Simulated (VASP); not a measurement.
# HfB2: convergence with the precision settings and k-mesh

How sensitive are energy, pressure and forces of HfB2 to the precision settings and k-mesh? The atoms are off their equilibrium sites, so that forces can be compared too. The series runs use LDA. The precision settings tried: PREC = Low; PREC = Medium; PREC = Normal; PREC = Single; PREC = Accurate; LREAL = Auto; ADDGRID = .TRUE.; LASPH = .FALSE.. The k-mesh tried: 2 2 2; 3 3 3; 4 4 4; 6 6 5; 7 7 6; 10 10 8; 12 12 10; 15 15 12. The atoms of the start are displaced at random from the sites of a P6/mmm cell.

Main program and level: VASP 6.6.1; LDA; plane waves and PAW (Hf_pv, B).

**1. Set-up**

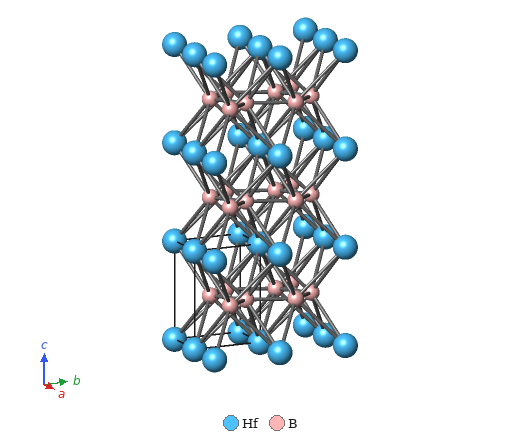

The starting structure, seen slightly off an axis (hafnium blue, boron pink). 2×2×3 cells are drawn. Some periodic images of atoms are drawn too.

**2. Precision settings: PREC = Low**

PREC sets the FFT grids, and LREAL, ADDGRID and LASPH trade speed for accuracy. LDA, the lowest rung, knows the local density alone.

INCAR

```
SYSTEM = HfB2
PREC = Low
ENCUT = 420
EDIFF = 1E-06
NELM = 100
ISMEAR = -1
SIGMA = 0.05
LREAL = .FALSE.
ALGO = Normal
GGA = CA
NBANDS = 14
LASPH = .TRUE.
LORBIT = 11
LWAVE = .FALSE.
LCHARG = .FALSE.
KPAR = 4
ISIF = 2
```

POSCAR

```
HfB2
1.0
    3.1400000000      0.0000000000      0.0000000000
   -1.5700000000      2.7193197679      0.0000000000
    0.0000000000      0.0000000000      3.4800000000
Hf B
1 2
Direct
    0.0040700000     -0.0037840000     -0.0029730000
    0.3401910000      0.6768830000      0.4913070000
    0.6507240000      0.3417990000      0.4845490000
```

KPOINTS

```
Automatic mesh
0
Gamma
8 8 7
0 0 0
```

Potentials, in the order of the species: Hf_pv and B (PBE family, release 64).

Run with:

```
$ mpirun -np 4 vasp_std
```

Log:

```text
[banner, memory and clock lines left out]
running    4 mpi-ranks, on    1 nodes
 distrk:  each k-point on    1 cores,    4 groups
 distr:  one band on    1 cores,    1 groups

 POSCAR found type information on POSCAR HfB
 POSCAR found :  2 types and       3 ions
|                                                                             |
|               ----> ADVICE to this user running VASP <----                  |
|                                                                             |
|     You enforced a specific xc type in the INCAR file but a different       |
|     [... a line on the potential file left out ...]
|     I HOPE YOU KNOW WHAT YOU ARE DOING!                                     |
|                                                                             |

 LDA part: xc-table for (Slater(with rela. corr.)+CA(PZ))
 , standard interpolation
 POSCAR, INCAR and KPOINTS ok, starting setup
 FFT: planning ... GRIDC
 FFT: planning ... GRID_SOFT
 FFT: planning ... GRID
 WAVECAR not read
 entering main loop
       N       E                     dE             d eps       ncg     rms          rms(c)
DAV:   1     0.199440686267E+02    0.19944E+02   -0.71544E+03  6328   0.916E+02
DAV:   2    -0.296997600075E+02   -0.49644E+02   -0.46588E+02  8220   0.203E+02
DAV:   3    -0.310449562605E+02   -0.13452E+01   -0.13387E+01  8500   0.255E+01
DAV:   4    -0.310513433078E+02   -0.63870E-02   -0.63865E-02  7312   0.214E+00
DAV:   5    -0.310513876753E+02   -0.44368E-04   -0.44367E-04  8548   0.152E-01    0.527E+01
DAV:   6    -0.287691502247E+02    0.22822E+01   -0.36803E+00  7642   0.131E+01    0.386E+01
DAV:   7    -0.287149244326E+02    0.54226E-01   -0.10159E+00  8218   0.713E+00    0.119E+01
DAV:   8    -0.286625952314E+02    0.52329E-01   -0.23796E-01  7576   0.356E+00    0.156E+00
DAV:   9    -0.286590579088E+02    0.35373E-02   -0.19359E-02  7468   0.108E+00    0.437E-01
DAV:  10    -0.286588858187E+02    0.17209E-03   -0.73280E-04  8134   0.223E-01    0.236E-01
DAV:  11    -0.286588891056E+02   -0.32869E-05   -0.67305E-05  8140   0.612E-02    0.101E-01
DAV:  12    -0.286588863767E+02    0.27289E-05   -0.64040E-06  7546   0.197E-02    0.210E-02
DAV:  13    -0.286588863994E+02   -0.22713E-07   -0.28728E-07  3524   0.456E-03
   1 F= -.28658886E+02 E0= -.28658040E+02  d E =-.169369E-02
```

The job ended after 6.8 s (4 MPI ranks of AMD EPYC 7R13 (Zen 3), shared host; peak memory 0.54 GiB).

Lines that name or quote the potential files are left out of all logs, and their timing lines are given in words.

From OUTCAR (step 2):

```text
ion  position               nearest neighbor table
   1  0.004  0.996  0.997-   3 2.44   3 2.46   2 2.48   2 2.49   2 2.50   3 2.51   3 2.52   2 2.52
                             2 2.53   3 2.55   2 2.55   3 2.61
   2  0.340  0.677  0.491-   3 1.76   3 1.81   3 1.88   1 2.48   1 2.49   1 2.50   1 2.52   1 2.53
                             1 2.55
   3  0.651  0.342  0.485-   2 1.76   2 1.81   2 1.88   1 2.44   1 2.46   1 2.51   1 2.52   1 2.55
                             1 2.61

  LATTYP: Found a hexagonal cell.
 ALAT       =     3.1400000000
 C/A-ratio  =     1.1082802548

 Subroutine GETGRP returns: Found  1 space group operations
 (whereof  1 operations were pure point group operations)

The static configuration has the point symmetry C_1 .

 Found    226 irreducible k-points:

   k-points           NKPTS =    226   k-points in BZ     NKDIM =    226   number of bands    NBANDS=     14

   dimension x,y,z NGX =    16 NGY =   16 NGZ =   18
   dimension x,y,z NGXF=    18 NGYF=   18 NGZF=   20

   ENCUT  =  420.0 eV  30.87 Ry    5.56 a.u.   5.25  5.25  5.82*2*pi/ulx,y,z

   NELECT =      16.0000    total number of electrons

 k-points in reciprocal lattice and weights: Automatic mesh
   0.00000000  0.00000000  0.00000000       0.002
   0.12500000  0.00000000  0.00000000       0.004
   0.00000000  0.12500000  0.00000000       0.004
  -0.12500000  0.12500000  0.00000000       0.004
   0.25000000  0.00000000  0.00000000       0.004
   0.00000000  0.25000000  0.00000000       0.004
  -0.25000000  0.25000000  0.00000000       0.004
   0.37500000  0.00000000  0.00000000       0.004
   0.00000000  0.37500000  0.00000000       0.004
[...]
0.25000000  0.37500000  0.42857143       0.004
  -0.37500000 -0.37500000  0.42857143       0.004

 average (electrostatic) potential at core
       1 -34.1559       2 -25.1314       3 -25.1317

 E-fermi :   7.4456

 k-point     1 :       0.0000    0.0000    0.0000
  band No.  band energies     occupation
    ...
      4      -6.2012      2.00000
      5       4.1869      2.00000
      6       4.2779      2.00000
      7       4.7405      2.00000
      8       4.7988      2.00000
      9      11.1799      0.00000
     10      11.3519      0.00000
     11      11.5558      0.00000
     12      11.7958      0.00000
     13      12.2319      0.00000
    ...

 k-point     2 :       0.1250    0.0000    0.0000
  band No.  band energies     occupation
    ...
      4      -5.8633      2.00000
      5       3.7995      2.00000
      6       4.2183      2.00000
      7       4.3103      2.00000
      8       4.7466      2.00000
      9      10.1471      0.00000
     10      11.0633      0.00000
     11      11.2833      0.00000
     12      11.7609      0.00000
     13      13.0206      0.00000
    ...

 k-point     3 :       0.0000    0.1250    0.0000
  band No.  band energies     occupation
    ...
      4      -5.8676      2.00000
      5       3.5370      2.00000
      6       4.3033      2.00000
      7       4.5354      2.00000
      8       4.7881      2.00000
      9      10.1659      0.00000
     10      11.0062      0.00000
     11      11.2581      0.00000
     12      11.6862      0.00000
     13      12.9747      0.00000
    ...

  Total       -1.4190224     -1.5355277     -1.7294381      0.0837780     -0.0472773      0.0762969
  in kB      -76.5121971    -82.7940386    -93.2494820      4.5172211     -2.5491436      4.1138509
  external PRESSURE =     -84.1852392 kB  Pullay stress =       0.0000000 kB

  energy-cutoff  :      420.00
  volume of cell :       29.71
      direct lattice vectors                 reciprocal lattice vectors
     3.140000000  0.000000000  0.000000000     0.318471338  0.183869512  0.000000000
    -1.570000000  2.719319768  0.000000000     0.000000000  0.367739025  0.000000000
     0.000000000  0.000000000  3.480000000     0.000000000  0.000000000  0.287356322

 POSITION                                       TOTAL-FORCE (eV/Angst)
 -----------------------------------------------------------------------------------
     -1.55128      2.70903      3.46965        -0.611829      0.441970     -0.466685
      0.00549      1.84066      1.70975        -0.521134     -0.230453      0.095901
      1.50665      0.92946      1.68623         1.132962     -0.211517      0.370784
 -----------------------------------------------------------------------------------
    total drift:                                0.001413     -0.000871     -0.000605

  FREE ENERGIE OF THE ION-ELECTRON SYSTEM (eV)
  ---------------------------------------------------
  free  energy   TOTEN  =       -28.6588863994 eV

  energy  without entropy=      -28.6571927111  energy(sigma->0) =      -28.65803956

 total charge
# of ion       s       p       d       tot
------------------------------------------
    1        0.296   6.599   1.879   8.774
    2        0.654   1.277   0.000   1.930
    3        0.655   1.277   0.000   1.932
--------------------------------------------------
tot          1.604   9.153   1.879  12.637

[... 3 further parts left out ...]
```

The k-mesh is coarse for a metal. Harder data sets than Hf_pv exist (the GW ones), and pressures, volumes and forces can shift noticeably with them. The PAW data sets were made with PBE, though LDA sets exist; this is a small mismatch.

This step gave:

```
SCF cycles              : 13
electrons               : 16
bands                   : 14
irreducible k-points    : 226
symmetry operations     : 1
free energy (TOTEN)     : -28.66 eV
energy at zero smearing : -28.66 eV
Fermi energy            : 7.446 eV
pressure                : -8.419 GPa
metallic                : yes
```

The series starts at -9.5527 eV an atom and -8.42 GPa, after 13 cycles in 6.8 s.

**3. Precision settings: PREC = Medium**

Edit INCAR of step 2 so:

```diff
@@ -1,3 +1,3 @@
 SYSTEM = HfB2
-PREC = Low
+PREC = Medium
 ENCUT = 420
```

POSCAR is that of step 2.

KPOINTS is that of step 2.

Run with:

```
$ mpirun -np 4 vasp_std
```

Log:

```text
[banner, memory and clock lines left out]
running    4 mpi-ranks, on    1 nodes
[...]
[... a notice as in an earlier step ...]

 LDA part: xc-table for (Slater(with rela. corr.)+CA(PZ))
 , standard interpolation
 POSCAR, INCAR and KPOINTS ok, starting setup
[...]
entering main loop
       N       E                     dE             d eps       ncg     rms          rms(c)
DAV:   1     0.199439129924E+02    0.19944E+02   -0.71544E+03  6328   0.916E+02
DAV:   2    -0.296999072472E+02   -0.49644E+02   -0.46588E+02  8220   0.203E+02
DAV:   3    -0.310451007152E+02   -0.13452E+01   -0.13387E+01  8500   0.255E+01
DAV:   4    -0.310514877319E+02   -0.63870E-02   -0.63865E-02  7312   0.214E+00
[...]
DAV:  11    -0.286591079206E+02   -0.32864E-05   -0.67303E-05  8140   0.612E-02    0.101E-01
DAV:  12    -0.286591051915E+02    0.27291E-05   -0.64044E-06  7546   0.197E-02    0.210E-02
DAV:  13    -0.286591052153E+02   -0.23813E-07   -0.28728E-07  3524   0.456E-03
   1 F= -.28659105E+02 E0= -.28658258E+02  d E =-.169382E-02
```

Elapsed: 7 s, on 4 MPI ranks; peak memory 0.55 GiB.

From OUTCAR (step 3):

```text
  Total       -1.4200246     -1.5372172     -1.7324805      0.0832877     -0.0471264      0.0760282
  in kB      -76.5662309    -82.8851332    -93.4135286      4.4907853     -2.5410073      4.0993606
  external PRESSURE =     -84.2882976 kB  Pullay stress =       0.0000000 kB

 POSITION                                       TOTAL-FORCE (eV/Angst)
 -----------------------------------------------------------------------------------
     -1.55128      2.70903      3.46965        -0.613659      0.442941     -0.465987
      0.00549      1.84066      1.70975        -0.520233     -0.230873      0.095551
      1.50665      0.92946      1.68623         1.133892     -0.212067      0.370437
 -----------------------------------------------------------------------------------
    total drift:                               -0.001037      0.000549      0.000599

  FREE ENERGIE OF THE ION-ELECTRON SYSTEM (eV)
  ---------------------------------------------------
  free  energy   TOTEN  =       -28.6591052153 eV

  energy  without entropy=      -28.6574113994  energy(sigma->0) =      -28.65825831

[... 2 parts as in an earlier step ...]

[... 1 further part left out ...]
[key lines of the parts left out:]
E-fermi :   7.4456
```

Against the first of the series the energy moves by -0.07 meV an atom and the pressure by -0.01 GPa, after 13 cycles in 7 s.

**4. Precision settings: PREC = Normal**

Edit INCAR of step 3 so:

```diff
@@ -1,3 +1,3 @@
 SYSTEM = HfB2
-PREC = Medium
+PREC = Normal
 ENCUT = 420
```

POSCAR is that of step 3.

KPOINTS is that of step 3.

Run with:

```
$ mpirun -np 4 vasp_std
```

Log:

```text
[... set-up lines as in an earlier step ...]
 entering main loop
       N       E                     dE             d eps       ncg     rms          rms(c)
DAV:   1     0.199439750057E+02    0.19944E+02   -0.71544E+03  6328   0.916E+02
DAV:   2    -0.296998431568E+02   -0.49644E+02   -0.46588E+02  8220   0.203E+02
DAV:   3    -0.310450365169E+02   -0.13452E+01   -0.13387E+01  8500   0.255E+01
DAV:   4    -0.310514235314E+02   -0.63870E-02   -0.63865E-02  7312   0.214E+00
[...]
DAV:  11    -0.286590339567E+02   -0.32865E-05   -0.67303E-05  8140   0.612E-02    0.101E-01
DAV:  12    -0.286590312289E+02    0.27278E-05   -0.64043E-06  7546   0.197E-02    0.210E-02
DAV:  13    -0.286590312513E+02   -0.22451E-07   -0.28727E-07  3524   0.456E-03
   1 F= -.28659031E+02 E0= -.28658184E+02  d E =-.169380E-02
```

The job ended after 6.8 s (4 MPI ranks; peak memory 0.57 GiB).

Parts of OUTCAR (step 4):

```text
  Total       -1.4200316     -1.5370966     -1.7337337      0.0833901     -0.0472958      0.0763254
  in kB      -76.5666126    -82.8786324    -93.4810957      4.4963070     -2.5501405      4.1153857
  external PRESSURE =     -84.3087802 kB  Pullay stress =       0.0000000 kB

 POSITION                                       TOTAL-FORCE (eV/Angst)
 -----------------------------------------------------------------------------------
     -1.55128      2.70903      3.46965        -0.612713      0.442412     -0.466190
      0.00549      1.84066      1.70975        -0.520699     -0.230585      0.095656
      1.50665      0.92946      1.68623         1.133412     -0.211828      0.370534
 -----------------------------------------------------------------------------------
    total drift:                                0.000378     -0.000208      0.000310

  FREE ENERGIE OF THE ION-ELECTRON SYSTEM (eV)
  ---------------------------------------------------
  free  energy   TOTEN  =       -28.6590312513 eV

  energy  without entropy=      -28.6573374549  energy(sigma->0) =      -28.65818435

[... 2 parts as in an earlier step ...]

[... 1 further part left out ...]
[key lines of the parts left out:]
E-fermi :   7.4456
```

Against the first of the series the energy moves by -0.05 meV an atom and the pressure by -0.01 GPa, after 13 cycles in 6.8 s.

**5. Precision settings: PREC = Single**

Edit INCAR of step 4 so:

```diff
@@ -1,3 +1,3 @@
 SYSTEM = HfB2
-PREC = Normal
+PREC = Single
 ENCUT = 420
```

POSCAR is that of step 4.

KPOINTS is that of step 4.

Run with:

```
$ mpirun -np 4 vasp_std
```

Log:

```text
[... set-up lines as in an earlier step ...]
 entering main loop
       N       E                     dE             d eps       ncg     rms          rms(c)
DAV:   1     0.199439612916E+02    0.19944E+02   -0.71544E+03  6328   0.916E+02
DAV:   2    -0.296999685446E+02   -0.49644E+02   -0.46588E+02  8220   0.203E+02
DAV:   3    -0.310451419593E+02   -0.13452E+01   -0.13387E+01  8500   0.255E+01
DAV:   4    -0.310515285992E+02   -0.63866E-02   -0.63861E-02  7312   0.214E+00
[...]
DAV:  11    -0.286591447252E+02   -0.32879E-05   -0.67296E-05  8140   0.612E-02    0.101E-01
DAV:  12    -0.286591419959E+02    0.27293E-05   -0.64038E-06  7546   0.197E-02    0.210E-02
DAV:  13    -0.286591420194E+02   -0.23465E-07   -0.28727E-07  3524   0.456E-03
   1 F= -.28659142E+02 E0= -.28658295E+02  d E =-.169380E-02
```

It took 14 s on 4 MPI ranks; peak memory 0.55 GiB.

OUTCAR, selected parts (step 5):

```text
  Total       -1.4203574     -1.5373487     -1.7372446      0.0834732     -0.0471207      0.0759855
  in kB      -76.5841760    -82.8922250    -93.6704005      4.5007895     -2.5406984      4.0970566
  external PRESSURE =     -84.3822672 kB  Pullay stress =       0.0000000 kB

 POSITION                                       TOTAL-FORCE (eV/Angst)
 -----------------------------------------------------------------------------------
     -1.55128      2.70903      3.46965        -0.613990      0.443132     -0.465857
      0.00549      1.84066      1.70975        -0.520051     -0.230971      0.095489
      1.50665      0.92946      1.68623         1.134042     -0.212161      0.370368
 -----------------------------------------------------------------------------------
    total drift:                               -0.001576      0.000819      0.000856

  FREE ENERGIE OF THE ION-ELECTRON SYSTEM (eV)
  ---------------------------------------------------
  free  energy   TOTEN  =       -28.6591420194 eV

  energy  without entropy=      -28.6574482233  energy(sigma->0) =      -28.65829512

[... 2 parts as in an earlier step ...]

[... 1 further part left out ...]
[key lines of the parts left out:]
E-fermi :   7.4456
```

Against the first of the series the energy moves by -0.09 meV an atom and the pressure by -0.02 GPa, after 13 cycles in 14 s.

**6. Precision settings: PREC = Accurate**

Edit INCAR of step 5 so:

```diff
@@ -1,3 +1,3 @@
 SYSTEM = HfB2
-PREC = Single
+PREC = Accurate
 ENCUT = 420
```

POSCAR is that of step 5.

KPOINTS is that of step 5.

Run with:

```
$ mpirun -np 4 vasp_std
```

Log:

```text
[... set-up lines as in an earlier step ...]
 entering main loop
       N       E                     dE             d eps       ncg     rms          rms(c)
DAV:   1     0.199440307883E+02    0.19944E+02   -0.71544E+03  6328   0.916E+02
DAV:   2    -0.296998942631E+02   -0.49644E+02   -0.46588E+02  8220   0.203E+02
DAV:   3    -0.310450673789E+02   -0.13452E+01   -0.13387E+01  8500   0.255E+01
DAV:   4    -0.310514540145E+02   -0.63866E-02   -0.63861E-02  7312   0.214E+00
[...]
DAV:  11    -0.286590577479E+02   -0.32878E-05   -0.67298E-05  8140   0.612E-02    0.101E-01
DAV:  12    -0.286590550195E+02    0.27284E-05   -0.64036E-06  7546   0.197E-02    0.210E-02
DAV:  13    -0.286590550419E+02   -0.22357E-07   -0.28727E-07  3524   0.456E-03
   1 F= -.28659055E+02 E0= -.28658208E+02  d E =-.169380E-02
```

Run time: 14 s. Hardware: 4 MPI ranks; peak memory 0.63 GiB.

OUTCAR, selected parts (step 6):

```text
  Total       -1.4202417     -1.5372157     -1.7333649      0.0834708     -0.0472835      0.0763032
  in kB      -76.5779402    -82.8850553    -93.4612130      4.5006554     -2.5494751      4.1141858
  external PRESSURE =     -84.3080695 kB  Pullay stress =       0.0000000 kB

 POSITION                                       TOTAL-FORCE (eV/Angst)
 -----------------------------------------------------------------------------------
     -1.55128      2.70903      3.46965        -0.612935      0.442537     -0.466346
      0.00549      1.84066      1.70975        -0.520576     -0.230659      0.095725
      1.50665      0.92946      1.68623         1.133510     -0.211878      0.370621
 -----------------------------------------------------------------------------------
    total drift:                                0.000031     -0.000018      0.000151

  FREE ENERGIE OF THE ION-ELECTRON SYSTEM (eV)
  ---------------------------------------------------
  free  energy   TOTEN  =       -28.6590550419 eV

  energy  without entropy=      -28.6573612449  energy(sigma->0) =      -28.65820814

[... 2 parts as in an earlier step ...]

[... 1 further part left out ...]
[key lines of the parts left out:]
E-fermi :   7.4456
```

Against the first of the series the energy moves by -0.06 meV an atom and the pressure by -0.01 GPa, after 13 cycles in 14 s.

(Continued in part 2 of 3.)

[Lines on the potential files, build, host, timing and source positions are cut from VASP's logs without a mark.]

[Logs are printed without paths, hosts, clocks, repeated set-up lines and the standing remarks that a program may print on its own settings, such as how far it seeks lower states.]

[Hosts, paths, dates, database ids (printed as entryN), source tags and the programs' standing remarks are cut or masked in the printed files.]

[A measured line is paired with the nearest computed mode of its activity, which favours agreement.]

[In band tables of VASP the shares of atoms and orbitals are scaled to a sum of 1 inside the atoms' spheres.]
